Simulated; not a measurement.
## FeP: geometry relaxation (part 1 of 2)

FeP (I4/mmm, 4 atoms in the cell), computed with DFT r2SCAN, scalar-relativistic, plane waves, PAW, spin-polarised.

The structure was built on a prototype by a generator; it need not be a known phase. It belongs to a series of runs on one base structure; here: volume 13.721 Å³/atom. Figures and captions count atoms from 1; the log counts them from 0 in places.

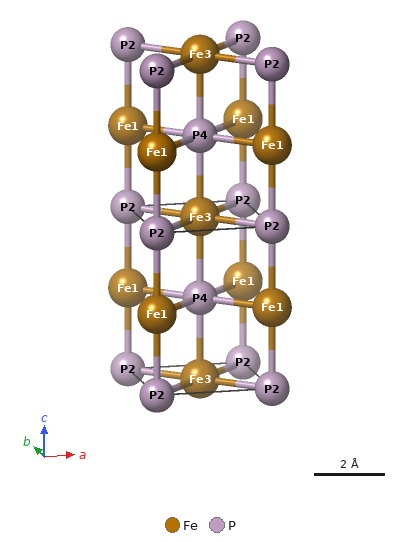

*The structure as given in the input (ball-and-stick view of the reduced cell, repeated 1 × 1 × 2, seen slightly off an axis; atoms are numbered from 1 in the order of the input). An atom can appear more than once, as a periodic image.*

Input file
```yaml
crystal:
  lattice:
    - [0.0, 2.4006908008, 2.4006908007]
    - [4.7616143608, 2.4006908008, 2.4006908007]
    - [4.7616143608, 4.8013816015, 0.0]
  atoms:
    - { symbol: Fe, position: [0.5, 0.5, 0.0], spin: 3.0 }
    - { symbol: P, position: [0.0, 0.0, 0.0] }
    - { symbol: Fe, position: [0.5, 0.5, 0.5], spin: -3.0 }
    - { symbol: P, position: [0.0, 0.0, 0.5] }
basis:
  ecutwfc: 500
  ecutrho_ratio: 4
kpoints:
  mp_grid: { grid: [12, 12, 6] }
hamiltonian:
  xc: r2scan
scf:
  occupations: { method: gaussian, width: 0.05 }
output:
  forces: true
  stress: true
  eigenvalues: true
  populations: true
magnetization:
  spin_polarized: true
relax:
  f_tol: 0.01
  max_steps: 40
  cell: { stress_tol: 0.1, fix: [volume] }
```

Command:
```bash
dft run input.yaml --threads 2 --pin off --max-ram 2662MiB --backend cpu --events-out ev --progress --plain --runs-dir out
```

Output
```
Engine: dft, aarch64-unknown-linux-gnu
Pseudopotentials: kind: paw
Pseudopotential: Fe, paw, valence charge 16, recommended cutoff 500 eV (meta_gga), Fe.paw
Pseudopotential: P, paw, valence charge 5, recommended cutoff 500 eV (meta_gga), P.paw
Functional definition: r2SCAN
  parameter k0 = 0.174
  parameter k1 = 0.065
  parameter a1 = 4.9479
  exchange = r2scan_x(k0 = k0, k1 = k1, a1 = a1)
  correlation = r2scan_c
Crystal: 4 atoms, lattice volume = 54.885 Å³
Basis set: ecut = 500 eV, 1417 PW (Γ), exchange–correlation on 100×180×200 points (64 copies of the dense FFT grid, shifted against one another)
Bands: 29, of which v1, the nominal top of the filled ones, is band 21 counted from 1 (20 counted from 0)
Symmetry: 16 space group operations
Space group: P4/mmm (ITA 123), of the structure as read, at distance tolerance 3.8e-5 Å
Magnetic group: BNS 123.350 (UNI 1010), of the structure as read, at distance tolerance 3.8e-5 Å
k-points: 100 of 864
Non-local potential: Fe, projectors of the file, l = 0: 3, l = 1: 2, l = 2: 3, l = 3: 1
Non-local potential: P, projectors of the file, l = 0: 2, l = 1: 2, l = 2: 2
PAW form: soft (Blöchl's): semilocal exchange-correlation on the pseudo side does not see the compensation charge
PAW frozen core: Fe, regenerated for the run's functional (the file was generated under x = pbe(κ = 0.804, μ = 0.2195149727645171), c = pbe(β = 0.06672455060314922))
PAW frozen core: P, regenerated for the run's functional (the file was generated under x = pbe(κ = 0.804, μ = 0.2195149727645171), c = pbe(β = 0.06672455060314922))
PAW one-centre angular grid: Fe, 590 points (default); XC on 160 Gauss nodes
PAW one-centre angular grid: P, 302 points (default); XC on 160 Gauss nodes
Initial density: superposition of atomic densities (chi_scale 0.1, normalization cell)
Starting moments: Σ|m| = 6 μB on 2 of 4 sites
Starting magnetic order: antiferromagnet; a translation exchanges its spin sublattices: spin-degenerate at every k-point
Initial wavefunctions: pseudopotential atomic-orbital guess
Functional: x = r2scan, c = r2scan; τ floored in thin density (d = 2e-4 eV/Å³)
SCF iter   1: F=—  HF=-10488.760759 eV  |F-HF|=—  |Δ(HF+E_count)|=         —  Δρ=3.97e-2 (↑3.97e-2 ↓3.97e-2)  dr2=1.31e0  dr2_τ=1.46e-2  dr2_m=4.17e-1  M=0.000 μB ∫|m|=6.419 μB  β_m=0.30  ethr=3.10e-3  ⟨swp⟩=6.0  Hψ=12559  notcnv=0  defer=4
Mixer restart at iter 1: flushing history
preconditioner: auto → Kerker (q_TF=auto, 2.609 Å⁻¹)  [metal: Δε(μ)=0.006 eV  Ē_g=8.156 eV  σ=0.050 eV  W_gap=0.07  n_scr=14 (ndim 8)  ℏωp=25.6 eV  f_vac=0.000  D(μ)=3.18/eV (n_scr^D=36)]
spin=Collinear: Kerker preconditioning applied to the charge; magnetization (m = ρ↑ − ρ↓) channel mixes plain (no charge-response kernel on spin).
SCF iter   2: F=—  HF=-10488.763472 eV  |F-HF|=—  |Δ(HF+E_count)|=   2.71e-3  Δρ=2.49e-2 (↑2.49e-2 ↓2.49e-2)  dr2=1.72e-1  dr2_τ=9.72e-3  dr2_m=2.46e-1  M=0.000 μB ∫|m|=6.416 μB  β_m=0.30  ethr=3.10e-3  ⟨swp⟩=2.8  Hψ=5204  notcnv=0  defer=256  κ⁻¹=1.0e0(r=1)
SCF iter   3: F=—  HF=-10489.152277 eV  |F-HF|=—  |Δ(HF+E_count)|=         —  Δρ=1.50e-2 (↑1.50e-2 ↓1.50e-2)  dr2=8.18e-2  dr2_τ=2.97e-3  dr2_m=7.38e-2  M=0.000 μB ∫|m|=6.371 μB  β_m=0.30  ethr=4.11e-4  ⟨swp⟩=2.8  Hψ=4431  notcnv=0  defer=256
Mixer restart at iter 3: flushing history
SCF iter   4: F=—  HF=-10489.419852 eV  |F-HF|=—  |Δ(HF+E_count)|=   2.68e-1  Δρ=1.05e-2 (↑1.05e-2 ↓1.05e-2)  dr2=7.38e-2  dr2_τ=1.38e-3  dr2_m=2.59e-2  M=0.000 μB ∫|m|=6.320 μB  β_m=0.30  ethr=1.95e-4  ⟨swp⟩=2.3  Hψ=4378  notcnv=0  defer=256  κ⁻¹=1.0e0(r=1)
SCF iter   5: F=—  HF=-10489.702455 eV  |F-HF|=—  |Δ(HF+E_count)|=   2.83e-1  Δρ=7.52e-3 (↑7.52e-3 ↓7.52e-3)  dr2=6.29e-2  dr2_τ=5.92e-4  dr2_m=1.06e-2  M=0.000 μB ∫|m|=6.252 μB  β_m=0.30  ethr=1.76e-4  ⟨swp⟩=3.0  Hψ=5215  notcnv=0  defer=257  κ⁻¹=9.6e-3(r=2)
SCF iter   6: F=—  HF=-10489.883395 eV  |F-HF|=—  |Δ(HF+E_count)|=   1.81e-1  Δρ=2.12e-3 (↑2.12e-3 ↓2.12e-3)  dr2=3.34e-3  dr2_τ=8.97e-5  dr2_m=6.77e-4  M=0.000 μB ∫|m|=6.132 μB  β_m=0.30  ethr=1.50e-4  ⟨swp⟩=3.0  Hψ=5944  notcnv=0  defer=259  κ⁻¹=1.8e-4(r=3)
SCF iter   7: F=—  HF=-10489.886426 eV  |F-HF|=—  |Δ(HF+E_count)|=   3.03e-3  Δρ=1.79e-3 (↑1.79e-3 ↓1.79e-3)  dr2=2.99e-3  dr2_τ=7.09e-5  dr2_m=2.03e-4  M=0.000 μB ∫|m|=6.134 μB  β_m=0.30  ethr=7.95e-6  ⟨swp⟩=2.2  Hψ=5176  notcnv=0  defer=258  κ⁻¹=1.6e-4(r=4)
SCF iter   8: F=—  HF=-10489.886163 eV  |F-HF|=—  |Δ(HF+E_count)|=   2.63e-4  Δρ=8.13e-4 (↑8.13e-4 ↓8.13e-4)  dr2=4.58e-4  dr2_τ=8.03e-6  dr2_m=1.33e-4  M=0.000 μB ∫|m|=6.156 μB  β_m=0.30  ethr=7.12e-6  ⟨swp⟩=2.0  Hψ=5333  notcnv=0  defer=258  κ⁻¹=1.3e-4(r=5)
SCF iter   9: F=—  HF=-10489.887867 eV  |F-HF|=—  |Δ(HF+E_count)|=   1.70e-3  Δρ=4.70e-4 (↑4.70e-4 ↓4.70e-4)  dr2=1.08e-4  dr2_τ=5.34e-6  dr2_m=5.80e-5  M=0.000 μB ∫|m|=6.146 μB  β_m=0.30  ethr=1.09e-6  ⟨swp⟩=2.0  Hψ=4538  notcnv=0  defer=258  κ⁻¹=9.2e-5(r=6)
SCF iter  10: F=—  HF=-10489.887990 eV  |F-HF|=—  |Δ(HF+E_count)|=   1.23e-4  Δρ=1.82e-4 (↑1.82e-4 ↓1.82e-4)  dr2=1.82e-5  dr2_τ=1.14e-6  dr2_m=4.81e-6  M=0.000 μB ∫|m|=6.143 μB  β_m=0.30  ethr=2.58e-7  ⟨swp⟩=2.0  Hψ=4911  notcnv=0  defer=258  κ⁻¹=2.6e-5(r=7)
SCF iter  11: F=—  HF=-10489.888031 eV  |F-HF|=—  |Δ(HF+E_count)|=   4.12e-5  Δρ=9.16e-5 (↑9.16e-5 ↓9.16e-5)  dr2=9.10e-6  dr2_τ=1.64e-7  dr2_m=1.00e-6  M=0.000 μB ∫|m|=6.142 μB  β_m=0.30  ethr=4.34e-8  ⟨swp⟩=2.0  Hψ=5029  notcnv=0  defer=258  κ⁻¹=5.1e-6(r=8)
SCF iter  12: F=—  HF=-10489.888030 eV  |F-HF|=—  |Δ(HF+E_count)|=   1.06e-6  Δρ=4.26e-5 (↑4.26e-5 ↓4.26e-5)  dr2=2.45e-6  dr2_τ=3.82e-8  dr2_m=7.45e-8  M=0.000 μB ∫|m|=6.142 μB  β_m=0.30  ethr=2.17e-8  ⟨swp⟩=1.4  Hψ=3221  notcnv=0  defer=258  κ⁻¹=1.7e-6(r=8)
SCF iter  13: F=—  HF=-10489.888029 eV  |F-HF|=—  |Δ(HF+E_count)|=   1.39e-6  Δρ=8.51e-6 (↑8.51e-6 ↓8.51e-6)  dr2=5.83e-8  dr2_τ=6.19e-9  dr2_m=7.39e-9  M=0.000 μB ∫|m|=6.142 μB  β_m=0.30  ethr=5.84e-9  ⟨swp⟩=2.0  Hψ=3947  notcnv=0  defer=258  κ⁻¹=3.6e-7(r=8)
SCF iter  14: F=—  HF=-10489.888029 eV  |F-HF|=—  |Δ(HF+E_count)|=   1.38e-7  Δρ=1.05e-5 (↑1.05e-5 ↓1.05e-5)  dr2=1.28e-7  dr2_τ=1.60e-9  dr2_m=5.05e-9  M=0.000 μB ∫|m|=6.142 μB  β_m=0.30  ethr=1.39e-10  ⟨swp⟩=2.0  Hψ=5029  notcnv=0  defer=258  κ⁻¹=5.3e-7(r=8)
SCF iter  15: F=—  HF=-10489.888029 eV  |F-HF|=—  |Δ(HF+E_count)|=   9.46e-9  Δρ=2.27e-6 (↑2.27e-6 ↓2.27e-6)  dr2=8.32e-9  dr2_τ=2.39e-10  dr2_m=3.46e-10  M=0.000 μB ∫|m|=6.142 μB  β_m=0.30  ethr=1.39e-10  ⟨swp⟩=2.0  Hψ=4867  notcnv=0  defer=258  κ⁻¹=1.2e-7(r=8)
SCF iter  16: F=-10489.888029 eV  HF=-10489.888029 eV  |F-HF|=3.75e-9  |Δ(HF+E_count)|=   4.19e-9  Δρ=2.34e-6 (↑2.34e-6 ↓2.34e-6)  dr2=6.45e-9  dr2_τ=2.18e-10  dr2_m=9.64e-10  M=0.000 μB ∫|m|=6.142 μB  ethr=1.98e-11  ⟨swp⟩=8.3  Hψ=12499  notcnv=0
SCF 1 converged in 16 iterations: F = -10489.888029 eV  dr2 = 6.45e-9
  greatest PAW one-centre occupation: 1.005 electrons in one spin orbital (limit 2), on the Fe atom at site 2 (counted from 0), in its partial waves of l = 1
relax step   1: F+E_penalty+E_count = -10489.88802899 eV  Δ(F+E_penalty+E_count) = +0.000e0 eV  max|allowed force component| = 1.696e-29 eV/Å  Δτ_max = 0.0000 Å  P = -0.003 GPa  Ω = 54.885 Å³  fix = [volume]  reactions: volume -0.003 GPa  (16 SCF iters, dr2 threshold 1.00e-7 eV, accepted)
Initial density: handed on by an earlier stage of this run
Starting moments: Σ|m| = 6 μB on 2 of 4 sites; this step starts from the density that it was given
Initial wavefunctions: those handed on with the density
iter 1 solved again at ethr=8.98e-10 eV; its pass at ethr=3.10e-3 eV (dr2=3.77e-7 eV) is discarded
SCF iter   1: F=—  HF=-10489.888035 eV  |F-HF|=—  |Δ(HF+E_count)|=         —  Δρ=1.99e-5 (↑1.99e-5 ↓1.99e-5)  dr2=4.84e-7  dr2_τ=3.44e-7  dr2_m=6.89e-8  M=0.000 μB ∫|m|=6.142 μB  β_m=0.30  ethr=8.98e-10  ⟨swp⟩=2.5  Hψ=13635  notcnv=0
preconditioner: auto → none  [metal: Δε(μ)=0.021 eV  Ē_g=8.225 eV  σ=0.050 eV  W_gap=0.23  n_scr=6 (ndim 8)  ℏωp=25.6 eV  f_vac=0.000  D(μ)=2.63/eV (n_scr^D=28)]
SCF iter   2: F=—  HF=-10489.888036 eV  |F-HF|=—  |Δ(HF+E_count)|=   9.24e-7  Δρ=1.26e-5 (↑1.26e-5 ↓1.26e-5)  dr2=1.17e-7  dr2_τ=3.25e-9  dr2_m=4.03e-8  M=0.000 μB ∫|m|=6.142 μB  β_m=0.30  ethr=8.98e-10  ⟨swp⟩=2.0  Hψ=5017  notcnv=0  κ⁻¹=1.0e0(r=1)
SCF iter   3: F=—  HF=-10489.888036 eV  |F-HF|=—  |Δ(HF+E_count)|=   1.04e-8  Δρ=9.20e-6 (↑9.20e-6 ↓9.20e-6)  dr2=4.41e-8  dr2_τ=1.04e-9  dr2_m=2.53e-8  M=0.000 μB ∫|m|=6.142 μB  β_m=0.30  ethr=2.78e-10  ⟨swp⟩=1.0  Hψ=2903  notcnv=0  κ⁻¹=5.8e-2(r=2)
SCF iter   4: F=-10489.888036 eV  HF=-10489.888036 eV  |F-HF|=4.34e-9  |Δ(HF+E_count)|=   3.10e-8  Δρ=5.55e-6 (↑5.55e-6 ↓5.55e-6)  dr2=8.91e-9  dr2_τ=3.35e-10  dr2_m=1.16e-8  M=0.000 μB ∫|m|=6.142 μB  ethr=6.58e-11  ⟨swp⟩=4.6  Hψ=9574  notcnv=0
SCF 2 converged in 4 iterations: F = -10489.888036 eV  dr2 = 8.91e-9
relax step   2: F+E_penalty+E_count = -10489.88803582 eV  Δ(F+E_penalty+E_count) = -6.832e-6 eV  max|allowed force component| = 6.573e-29 eV/Å  Δτ_max = 0.0000 Å  P = -0.004 GPa  Ω = 54.885 Å³  energy of the carried Pulay correction = +1.078e-7 eV  fix = [volume]  reactions: volume -0.004 GPa  (4 SCF iters, dr2 threshold 2.76e-8 eV, accepted)
Initial wavefunctions: pseudopotential atomic-orbital guess (no wavefunctions were taken with the density)
iter 1 solved again at ethr=5.69e-8 eV; its pass at ethr=3.10e-3 eV (dr2=2.39e-5 eV) is discarded
```

Time and hardware: the r2SCAN fixed-volume relaxation behind this (4 atoms in its input) took 63 s of wall time on 2 threads of Arm Neoverse V2, with a peak memory of 0.85 GiB. The host was shared with other jobs. The program was a development build.
